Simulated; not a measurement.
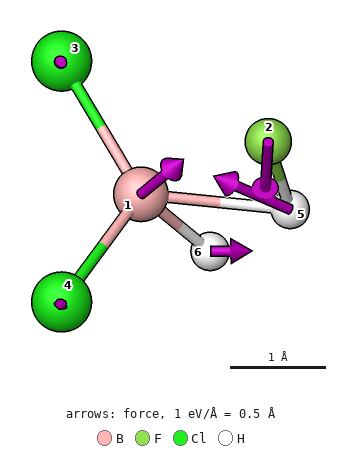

Starting geometry of BH2Cl2F with the computed forces as purple arrows. The picture is a ball-and-stick view, seen at a tilt.

The reaction that was planned forms B1–H6, F2–H5 and breaks B1–F2, H5–H6 (atoms numbered from 1 in input order).

Level of theory: RKS PBE0-D4/def2-SVP. Set-up: held fixed: the distance between atoms 1 (B) and 6 (H), the distance between atoms 2 (F) and 5 (H), the distance between atoms 1 (B) and 2 (F), the distance between atoms 5 (H) and 6 (H), counting from 1; force threshold 0.04 eV/Å; at most 150 steps.

Question: What follows when this structure is relaxed?

Answer: It isn't relaxed: the largest force vector, on F2, is 2.22 eV/Å. The final displacements have little in common with the starting forces (cosine between the two patterns 0.27). The largest move after the best rigid fit is that of H5, 0.066 Å. Largest moves by element: H 0.066 Å, B 0.052 Å, F 0.051 Å, Cl 0.039 Å. Some distances before and after: B1–H5 1.597 → 1.505 Å, B1–Cl3 1.759 → 1.763 Å. Bond angles that change, for instance: Cl3–B1–H6 112.3° → 108.9°. Over 2 geometry steps the energy falls by 0.055 eV. The largest force component left free by the constraints goes from 0.42 to 0.014 eV/Å. The run took 4.3 s on 2 threads of Arm Neoverse V2 (shared host).
